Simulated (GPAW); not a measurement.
# In2S2 monolayer in an electric field, part 2 of 2

Wanted: the out-of-plane polarisability of In2S2 monolayer.

GPAW 26.7.0; GPAW, PAW setups; layer in a repeated cell with vacuum, relaxation of atoms and in-plane cell (the session's first sound run).

So far. Step 5 (Field on): The dipole is now -0.0497 e Å, against -3.5e-4 in the run without a field.

## 8. In a field

Level of this step: GPAW, PAW setups; slab in vacuum (GPAW).

File run.py:

```python
import json
import numpy as np
from ase import Atoms
from gpaw import GPAW, PW
from gpaw.external import ConstantElectricField

slab = Atoms(
    ['S', 'In', 'In', 'S'],
    positions=[
        [-0.00000, 2.25842, 7.00000],
        [0.00000, -0.00000, 8.17841],
        [-0.00000, 0.00000, 10.99807],
        [-0.00000, 2.25842, 12.17648]],
    cell=[[3.91168, -0.0, 0.0], [-1.95584, 3.38762, 0.0], [0.0, 0.0, 19.1765]],
    pbc=[True, True, False])

slab.calc = GPAW(mode=PW(400), xc='PBE', kpts={'size': (9, 9, 1), 'gamma': True},
                 occupations={'name': 'fermi-dirac', 'width': 0.05}, nbands='160%',
                 convergence={'density': 1e-05}, maxiter=200,
                 poissonsolver={'dipolelayer': 'xy'},
                 external=ConstantElectricField(0.1, [0, 0, 1]),
                 symmetry={'tolerance': 1e-3}, txt='slab.txt')
result = {}
energy = slab.get_potential_energy()
fermi = slab.calc.get_fermi_level()
v = slab.calc.get_electrostatic_potential().mean((0, 1)) - fermi
n = slab.calc.get_pseudo_density().mean((0, 1))
L = slab.cell[2, 2]
z = np.arange(len(v)) * L / len(v)
low, high = slab.positions[:, 2].min(), slab.positions[:, 2].max()
below, above = np.interp([low - 4.8, high + 4.8], z, v)
slopes = [np.interp(x, z, np.gradient(v, z)) for x in (low - 4.8, high + 4.8)]
eps = np.array([[slab.calc.get_eigenvalues(k, s) for k in range(len(slab.calc.get_ibz_k_points()))]
                for s in range(slab.calc.get_number_of_spins())]) - fermi
top, bottom = eps[eps < 0].max(), eps[eps > 0].min()
dipole = slab.get_dipole_moment()[2]
print(f'energy {energy:.4f} eV, Fermi level {fermi:.4f} eV, dipole {dipole:.5f} e A')
print(f'potential 4.8 A off the faces, from the Fermi level: lower {below:.4f} eV, upper {above:.4f} eV')
print(f'slope of the potential there: lower {slopes[0]:.5f}, upper {slopes[1]:.5f} eV/A')
print(f'nearest levels on the mesh: {top:.4f} and {bottom:.4f} eV')
print('magnetic moment', round(slab.get_magnetic_moment(), 3))
result.update(energy=energy, fermi=fermi, dipole=dipole, below=below, above=above, slopes=slopes, edges=[top, bottom],
              z=z.tolist(), v=v.tolist(), n=n.tolist(), positions=slab.positions.tolist(),
              forces=slab.get_forces(apply_constraint=False).tolist(), moments=slab.get_magnetic_moments().tolist())
json.dump(result, open('result.json', 'w'))
```

The run is started by

```bash
$ OMP_NUM_THREADS=1 OPENBLAS_NUM_THREADS=1 python run.py
```

The log of the run:

```text
energy -15.6089 eV, Fermi level -1.1915 eV, dipole 0.04971 e A
potential 4.8 A off the faces, from the Fermi level: lower 5.7836 eV, upper 5.1047 eV
slope of the potential there: lower -0.00018, upper 0.00015 eV/A
nearest levels on the mesh: -0.9110 and 0.7749 eV
magnetic moment 0.0
```

It took 96 s on 1 thread of Arm Neoverse V1, shared host; peak memory 0.33 GiB.

The electrostatic potential energy of an electron (without an applied field's), less the Fermi level, planar mean oscillates, so the rows of the table below give means over windows of 2 Å about each position, cut where the curve ends. Its maxima inside the range that stand out by 2 % of the span (Å: eV): 7.6: -7.62, 9.6: 2.22, 11.6: -8.00. Its minima: 7.0: -12.3, 8.2: -13.5, 11.0: -13.8, 12.1: -12.8.

The electrostatic potential energy of an electron (without an applied field's), less the Fermi level, planar mean by z; means over each step:

| z (Å) | electrostatic potential energy of an electron (without an applied field's), less the Fermi level, planar mean (eV) |
| --- | --- |
| 0 | 5.72 |
| 2 | 5.78 |
| 4 | 5.77 |
| 6 | 1.28 |
| 8 | -9.10 |
| 10 | -2.37 |
| 12 | -8.16 |
| 14 | 4.66 |
| 16 | 5.10 |
| 18 | 5.11 |

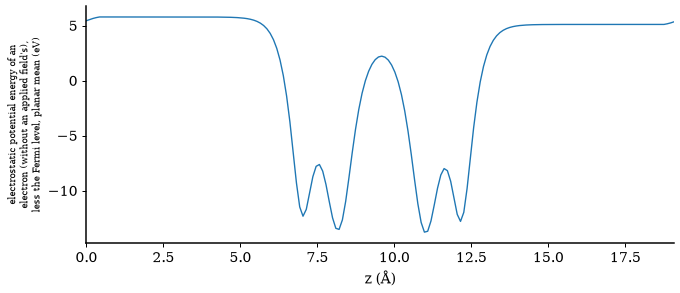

Electrostatic potential energy of an electron (without an applied field's), less the Fermi level, planar mean, plotted against z.

The dipole is now 0.0497 e Å, against -3.5e-4 in the run without a field.

## 9. In a field

run.py, as its differences from that of step 8:

```diff
@@ -20,3 +20,3 @@
                  poissonsolver={'dipolelayer': 'xy'},
-                 external=ConstantElectricField(0.1, [0, 0, 1]),
+                 external=ConstantElectricField(0.2, [0, 0, 1]),
                  symmetry={'tolerance': 1e-3}, txt='slab.txt')
```

The log of the run:

```text
energy -15.6164 eV, Fermi level -1.1931 eV, dipole 0.09943 e A
potential 4.8 A off the faces, from the Fermi level: lower 6.1254 eV, upper 4.7677 eV
slope of the potential there: lower -0.00020, upper 0.00013 eV/A
nearest levels on the mesh: -0.9105 and 0.7749 eV
magnetic moment 0.0
```

Elapsed: 96 s, on 1 thread; peak memory 0.33 GiB.

The electrostatic potential energy of an electron (without an applied field's), less the Fermi level, planar mean oscillates, so the rows of the table below give means over windows of 2.02 Å about each position, cut where the curve ends. Its maxima inside the range that stand out by 2 % of the span (Å: eV): 1.0: 6.13, 7.6: -7.44, 9.6: 2.22, 11.6: -8.18. Its minima: 7.0: -12.1, 8.2: -13.4, 11.0: -13.9, 12.1: -13.0.

The electrostatic potential energy of an electron (without an applied field's), less the Fermi level, planar mean by z; means over each step:

| z (Å) | electrostatic potential energy of an electron (without an applied field's), less the Fermi level, planar mean (eV) |
| --- | --- |
| 1.01 | 6.06 |
| 3.03 | 6.12 |
| 5.05 | 5.79 |
| 7.07 | -6.58 |
| 9.09 | -2.85 |
| 11.11 | -9.10 |
| 13.13 | -0.0660 |
| 15.15 | 4.76 |
| 17.17 | 4.77 |

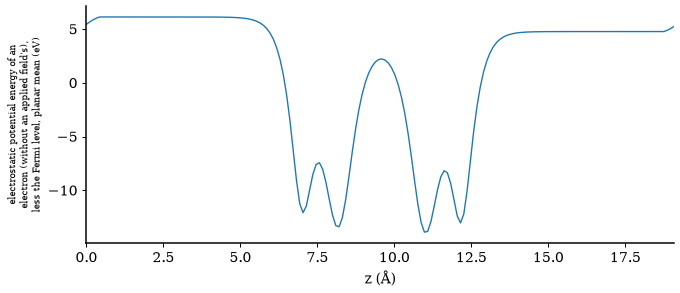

Electrostatic potential energy of an electron (without an applied field's), less the Fermi level, planar mean against z.

The dipole is now 0.0994 e Å, against -3.5e-4 in the run without a field.

## 10. Field on

run.py, as its differences from that of step 9:

```diff
@@ -20,3 +20,3 @@
                  poissonsolver={'dipolelayer': 'xy'},
-                 external=ConstantElectricField(0.2, [0, 0, 1]),
+                 external=ConstantElectricField(0.3, [0, 0, 1]),
                  symmetry={'tolerance': 1e-3}, txt='slab.txt')
```

The log of the run:

```text
energy -15.6288 eV, Fermi level -1.1954 eV, dipole 0.14917 e A
potential 4.8 A off the faces, from the Fermi level: lower 6.4687 eV, upper 4.4317 eV
slope of the potential there: lower -0.00023, upper 0.00012 eV/A
nearest levels on the mesh: -0.9099 and 0.7746 eV
magnetic moment 0.0
```

Run time: 96 s. Hardware: 1 thread; peak memory 0.33 GiB.

The electrostatic potential energy of an electron (without an applied field's), less the Fermi level, planar mean oscillates, so the rows of the table below give means over windows of 2.02 Å about each position, cut where the curve ends. Its maxima inside the range that stand out by 2 % of the span (Å: eV): 1.4: 6.47, 7.6: -7.25, 9.6: 2.22, 11.6: -8.37. Its minima: 7.0: -11.9, 8.2: -13.3, 11.0: -14.0, 12.1: -13.3.

Table of electrostatic potential energy of an electron (without an applied field's), less the Fermi level, planar mean by z; means over each step:

| z (Å) | electrostatic potential energy of an electron (without an applied field's), less the Fermi level, planar mean (eV) |
| --- | --- |
| 1.01 | 6.37 |
| 3.03 | 6.47 |
| 5.05 | 6.13 |
| 7.07 | -6.35 |
| 9.09 | -2.80 |
| 11.11 | -9.24 |
| 13.13 | -0.365 |
| 15.15 | 4.42 |
| 17.17 | 4.43 |

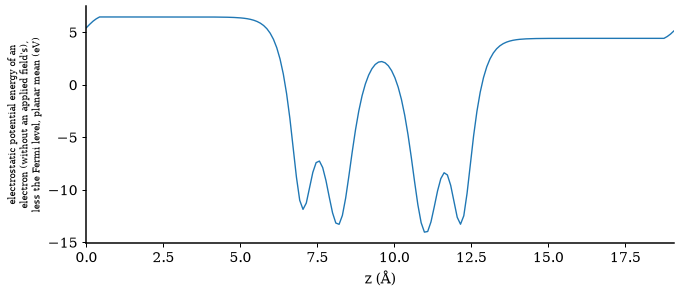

Electrostatic potential energy of an electron (without an applied field's), less the Fermi level, planar mean, plotted against z.

The dipole is now 0.149 e Å, against -3.5e-4 in the run without a field.

## 11. The series

The members are put on one axis.

This step: induced dipole against applied field (GPAW 26.7.0).

Table of dipole along the normal by field:

| field (V/Å) | dipole along the normal (e·Å) |
| --- | --- |
| -0.200 | -0.0994 |
| -0.100 | -0.0497 |
| -0.050 | -0.0249 |
| 0.000 | -3.5e-4 |
| 0.050 | 0.0249 |
| 0.100 | 0.0497 |
| 0.200 | 0.0994 |
| 0.300 | 0.149 |

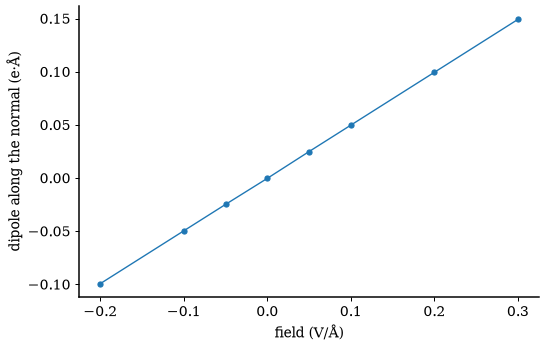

Dipole along the normal against field.

## 12. A changed run

One more run, with changed settings.

This step: GPAW, PAW setups; slab in vacuum (GPAW 26.7.0).

run.py, as its differences from that of step 10:

```diff
@@ -4,3 +4,2 @@
 from gpaw import GPAW, PW
-from gpaw.external import ConstantElectricField
 
@@ -17,6 +16,5 @@
 slab.calc = GPAW(mode=PW(400), xc='PBE', kpts={'size': (9, 9, 1), 'gamma': True},
-                 occupations={'name': 'fermi-dirac', 'width': 0.05}, nbands='160%',
-                 convergence={'density': 1e-05}, maxiter=200,
+                 occupations={'name': 'fermi-dirac', 'width': 1.0}, nbands='160%',
+                 convergence={'density': 1e-05}, maxiter=50,
                  poissonsolver={'dipolelayer': 'xy'},
-                 external=ConstantElectricField(0.3, [0, 0, 1]),
                  symmetry={'tolerance': 1e-3}, txt='slab.txt')
```

The log of the run:

```text
energy -14.7781 eV, Fermi level -1.0175 eV, dipole -0.00035 e A
potential 4.8 A off the faces, from the Fermi level: lower 5.3377 eV, upper 5.3413 eV
slope of the potential there: lower -0.02538, upper 0.02538 eV/A
nearest levels on the mesh: -1.2552 and 0.4830 eV
magnetic moment 0.0
```

Elapsed: 33 s, on 1 thread; peak memory 0.22 GiB.

The run finished. A setting was moved off its sound value on purpose, so it serves as a test and not as the result.

The fault put into the input: a smearing of electronvolts (width = 1.0).

## 13. Summary of results

```json
{"work function, both faces (Fermi level placed in the gap by the smearing)": "5.45 eV", "ionisation energy from the upper face (highest filled level on the mesh)": "6.36 eV", "electron affinity from the upper face (lowest empty Kohn-Sham level on the mesh)": "4.67 eV", "dipole along the normal": "-3.5e-4 e Å", "induced dipole per field": "0.497 e Å per V/Å", "out-of-plane polarisability per area, α/(ε0 A)": "6.79 Å"}
```

In words: The field induces 0.497 e Å per V/Å, a polarisable thickness α/(ε0 A) of 6.79 Å beside 5.18 Å between the outermost nuclei. A perfect conductor would give the distance between its two image planes; a dielectric of thickness t gives t(1 - 1/ε). The levels nearest the Fermi level on the mesh lie 1.69 eV apart, so the slab is gapped there: the smearing puts the Fermi level inside the gap, and from either face the ionisation energy is the work function plus 0.91 eV. Both are Kohn-Sham levels on the mesh, and semilocal gaps are too small, so the affinity tends to come out too large and the ionisation energy too small. The induced dipole is linear in the field over this range. The small printed dipole stands for a step of 4.8 meV from the lower to the upper face, and the probes find 3.6 meV; values this small are near the numerical noise of both. The layer's cell and atoms come from the relaxation; spin-orbit coupling and temperature are left out.

[Logs are printed without paths, hosts, clocks, repeated set-up lines and the standing remarks that a program may print on its own settings, such as how far it seeks lower states.]

[Hosts, paths, dates, database ids (printed as entryN), source tags and the programs' standing remarks are cut or masked in the printed files.]
